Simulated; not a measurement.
# YbIn5Co (P4/mmm): the equilibrium volume

At what volume is YbIn5Co (P4/mmm) free of pressure? The cell was built by placing the elements on the sites of a structure type; the runs don't test whether it is the stable form.

Computed with an electronic-structure code (DFT PBEsol, scalar-relativistic, plane waves, PAW, unless a step's input says otherwise).

## 1. The starting structure

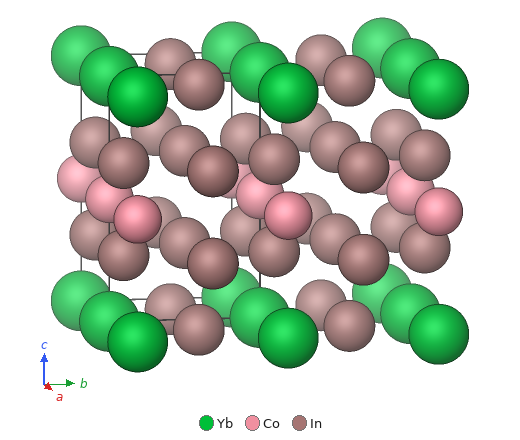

The starting structure, seen slightly off an axis (ytterbium green, cobalt pink, indium brown). 2×2×1 cells are drawn. Atoms on the faces are drawn again on the opposite ones.

As a file:

```
CELL_PARAMETERS angstrom
4.58848 0.00000 0.00000
0.00000 4.58848 0.00000
0.00000 0.00000 7.41115
ATOMIC_POSITIONS crystal
Yb 0.00000 0.00000 0.00000
Co 0.00000 0.00000 0.50000
In 0.50000 0.50000 0.00000
In 0.00000 0.50000 0.31200
In 0.00000 0.50000 0.68800
In 0.50000 0.00000 0.68800
In 0.50000 0.00000 0.31200
```

Starting moments: Co 1.50 μB.

## 2. The first run (PBEsol, 4×4×4 mesh)

input.yaml reads:

```yaml
crystal:
  lattice:
    - [4.58848083, 0.0, 0.0]
    - [0.0, 4.58848083, 0.0]
    - [0.0, 0.0, 7.41115457]
  atoms:
    - { symbol: Yb, position: [0.0, 0.0, 0.0] }
    - { symbol: Co, position: [0.0, 0.0, 0.5], spin: 1.5 }
    - { symbol: In, position: [0.5, 0.5, 0.0] }
    - { symbol: In, position: [0.0, 0.5, 0.312] }
    - { symbol: In, position: [0.0, 0.5, 0.688] }
    - { symbol: In, position: [0.5, 0.0, 0.688] }
    - { symbol: In, position: [0.5, 0.0, 0.312] }
basis:
  ecutwfc: 420
kpoints:
  mp_grid: { grid: [4, 4, 4] }
hamiltonian:
  xc: pbesol
scf:
  occupations: { method: gaussian, width: 0.1 }
  lower_state_search: "off"
output:
  forces: true
  stress: true
  eigenvalues: true
  populations: true
  hubbard: { sites: [{ species: Yb, l: f }] }
magnetization:
  spin_polarized: true
```

Run with:

```
$ dft run input.yaml --threads 8 --pin off --max-ram 14336MiB --backend cpu --events-out ev --progress --plain --runs-dir out
```

The log of the run (excerpt; [...] marks lines left out):

```text
Warning: RAYON_NUM_THREADS=8 ignored (pool sized by the plan → 8); use --threads N
Yb: projections on atomic orbitals take those of the free atom [Kr 4d10] 4f14 5s2 5p6 5d0 6s2, of charge +0.00 (hamiltonian.pseudopotentials.projection_atoms); the dataset's partial waves leave at most 1.5e-4 of an orbital's norm unspanned inside its sphere
[...]
Pseudopotentials: kind: paw
Pseudopotential: Yb, paw, valence charge 24, recommended cutoff 420 eV (normal), Yb.paw
Pseudopotential: Co, paw, valence charge 17, recommended cutoff 420 eV (normal), Co.paw
Pseudopotential: In, paw, valence charge 13, recommended cutoff 420 eV (normal), In.paw
Functional definition: PBEsol
[...]
Crystal: 7 atoms, lattice volume = 156.036 Å³
Basis set: ecut = 420 eV, 3057 PW (Γ), exchange–correlation on 64×64×100 points (8 copies of the dense FFT grid, shifted against one another)
Bands: 65, of which v1, the nominal top of the filled ones, is band 53 counted from 1 (52 counted from 0)
Symmetry: 16 space group operations
Space group: P4/mmm (ITA 123), of the structure as read, at distance tolerance 5.4e-5 Å
Magnetic group: BNS 123.339 (UNI 999), of the structure as read, at distance tolerance 5.4e-5 Å
k-points: 18 of 64
[...]
Starting moments: Σ|m| = 1.5 μB on 1 of 7 sites
[...]
SCF iter   1: F=—  HF=-46402.749042 eV  |F-HF|=—  |Δ(HF+E_count)|=         —  Δρ=1.26e-1 (↑5.14e-2 ↓1.26e-1)  dr2=5.63e1  dr2_m=2.77e0  M=0.148 μB ∫|m|=0.293 μB  β_m=0.30  ethr=3.10e-3  ⟨swp⟩=7.0  Hψ=10101  notcnv=0  defer=11
[...]
WARN: the starting moments were not kept: the SCF closed with an absolute magnetisation of 2.6e-5 μB, where they sum to 1.5 μB in size (1 site). That is at most 0.1 of that sum. Measured as dr2_m measures the in/out step, that magnetisation stands 6.0e-10 eV from none, at or under the [...]
Absolute magnetization: 0.0000 μB (∫|ρ↑−ρ↓|, with the PAW one-centre terms)
Spin contamination: 0.0000 ħ² per cell (⟨S²⟩ above its minimum at these occupations)
[...]
Free energy (F): -46398.212076 eV
[...]
E sigma→0 (E₀):  -46398.203422 eV
Entropy (-TS):   -0.017307 eV (-2.472 meV/atom)
Fermi energy:    12.340590 eV
[...]
--- Forces (eV/Å), atoms counted from 1 ---
  atom   1  Yb     0.00000000     0.00000000     0.00000000
  atom   2  Co     0.00000000     0.00000000     0.00000000
  atom   3  In     0.00000000     0.00000000     0.00000000
  atom   4  In     0.00000000     0.00000000    -0.56696163
  atom   5  In     0.00000000     0.00000000     0.56696163
  atom   6  In     0.00000000     0.00000000     0.56696163
  atom   7  In     0.00000000     0.00000000    -0.56696163
[...]
--- Stress (GPa, compression-positive) ---
       -3.356519       0.000000       0.000000
        0.000000      -3.356519       0.000000
        0.000000       0.000000      -0.467838
  P = ⅓ Tr σ = -2.3936 GPa (-23.936 kbar)
--- Band table (eV; the first three rows and the last of 36) ---
[...]
--- Löwdin populations: 7 sites ---
  site symbol       q [e]    m [muB]
     0     Yb     24.3909    -0.0000
     1     Co     16.5303     0.0000
     2     In     12.9169     0.0000
     3     In     12.9899    -0.0000
     4     In     12.9899    -0.0000
     5     In     12.9899    -0.0000
     6     In     12.9899    -0.0000
  spilling = 0.001907 (of n_electrons = 106.000000)
--- Occupation matrices: 1 shell (Löwdin-built; ε = 2.00e-2, provisional) ---
  Yb0 f_4F: site group D4h (4/mmm)
  Yb0 f_4F up     Tr n = 6.8786  λ = 0.962 0.978 0.978 0.984 0.992 0.992 0.993  [7× z3 0.14 Eu(0.57)]
  Yb0 f_4F dn     Tr n = 6.8786  λ = 0.962 0.978 0.978 0.984 0.992 0.992 0.993  [7× z3 0.14 Eu(0.57)]
  Tr n, λ and their labels are of the run-group-symmetrised matrices; stabiliser: 32 of 32 elements of G0×{1,Θ} (closed), max defect 5.1e-7 at τ = 4.2e-3
```

Run time: 11 s. Hardware: 8 threads of Arm Neoverse V1, shared host; peak memory 0.96 GiB.

This gives: volume 22.291 Å³/atom, pressure -2.39 GPa, a metal on this mesh, no moment left.

[end of part 1 of 2]
